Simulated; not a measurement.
## Electronic structure of C3H4AlF (SMILES C#[C][Al]([CH3])[F]) in real space

```yaml
atoms:
  - { symbol: C, position_ang: [0.2148, 2.7699, 0.3442] }
  - { symbol: C, position_ang: [0.3055, 1.6313, -0.0550] }
  - { symbol: Al, position_ang: [0.4066, -0.1783, -0.6266] }
  - { symbol: C, position_ang: [-0.4384, -1.6622, 0.2741] }
  - { symbol: F, position_ang: [1.2862, -0.4603, -1.9934] }
  - { symbol: H, position_ang: [0.1392, 3.7762, 0.6904] }
  - { symbol: H, position_ang: [-1.1596, -2.1569, -0.3836] }
  - { symbol: H, position_ang: [0.2989, -2.4198, 0.5557] }
  - { symbol: H, position_ang: [-0.9646, -1.3461, 1.1773] }
```

Geometry: PBE0-D4/def2-TZVP.

These are results of RKS PBE0-D4/def2-TZVPP, not measurements.

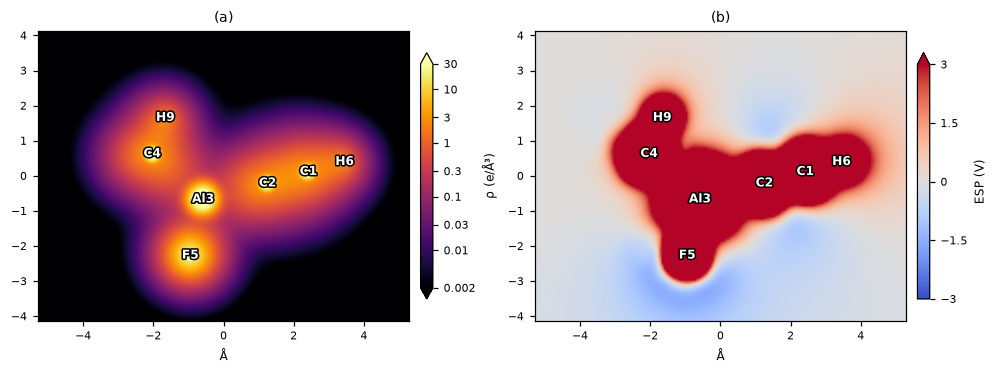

Figure 1. (a) total electron density; (b) molecular electrostatic potential on the plane of atoms C4, Al3 and F5.

### Interpret the plot.

- Atoms in the plane: C, Al, F and H.
- C–C (1.21 Å): the density is about 2.9 e/Å³ at the midpoint.
- Al–F (1.65 Å): the density is about 0.92 e/Å³ at the midpoint.
- C–Al (1.90 Å): ρ at the midpoint is about 0.74 e/Å³.
- C–H (1.07 Å): ρ is about 2.1 e/Å³ halfway.
- In this plane, outside the dense part of the molecule, the potential is most negative (−1.6 V) near F5.

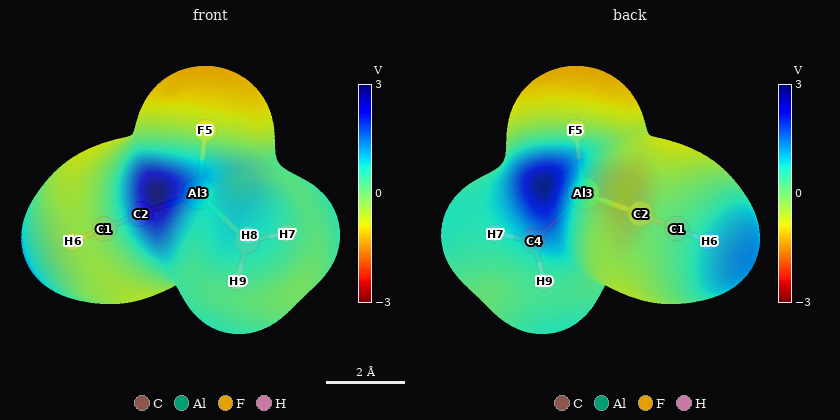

Figure 2. The molecular electrostatic potential painted on the density surface at 0.001 e/bohr³, seen from the front and from behind; the colour scale runs from red (negative) to blue (positive).

### Which sites attract a positive test charge, and which a negative one?

A positive charge is drawn to the negative regions and a negative charge to the positive ones. The most negative region (about −1.3 V, or −30 kcal/mol for a unit charge) lies over F5, the most positive (about +2.8 V, or +65 kcal/mol for a unit charge) over Al3.

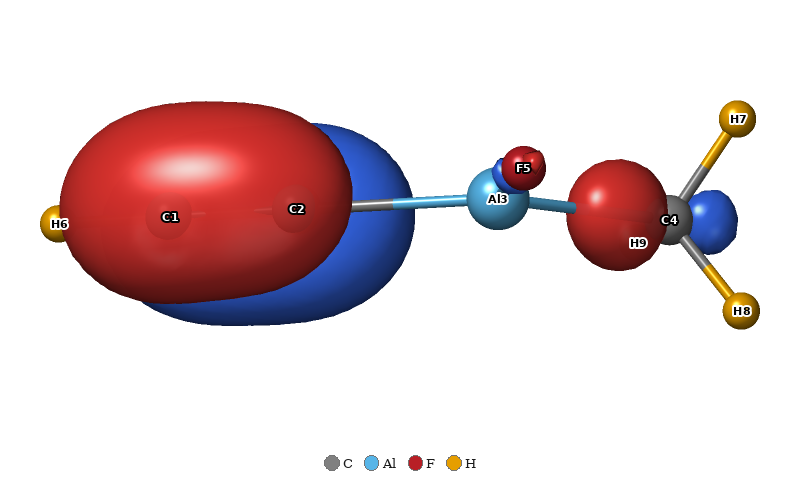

Figure 3. The HOMO at ±0.15 Å⁻³ᐟ² (blue and red are the two phases), seen from one side.

### Where does this orbital lie, and at what energy?

Its weight (Hirshfeld) is mainly on C1 (about 45 %) and C2 (about 40 %); π-bonding across C1–C2. Its energy is −8.32 eV.

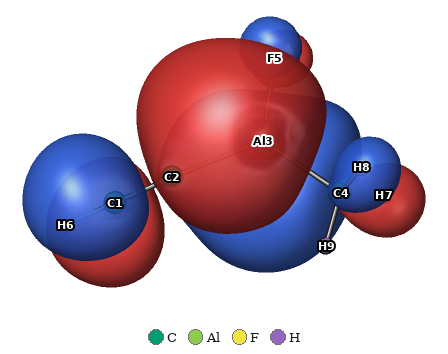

Figure 4. One frontier orbital at ±0.05 Å⁻³ᐟ² (blue and red are the two phases), seen at a tilt.

### Which orbital is it: HOMO or LUMO?

The LUMO, at −1.17 eV. By Hirshfeld shares it lies mainly on Al3 (about 50 %), C1 (about 20 %) and C2 (about 15 %).

Cost: a run of the PBE0-D4/def2-TZVPP single point behind this (9 atoms in its input) took 3.3 s (wall time) on 2 threads (processor not recorded). The program was a development build.
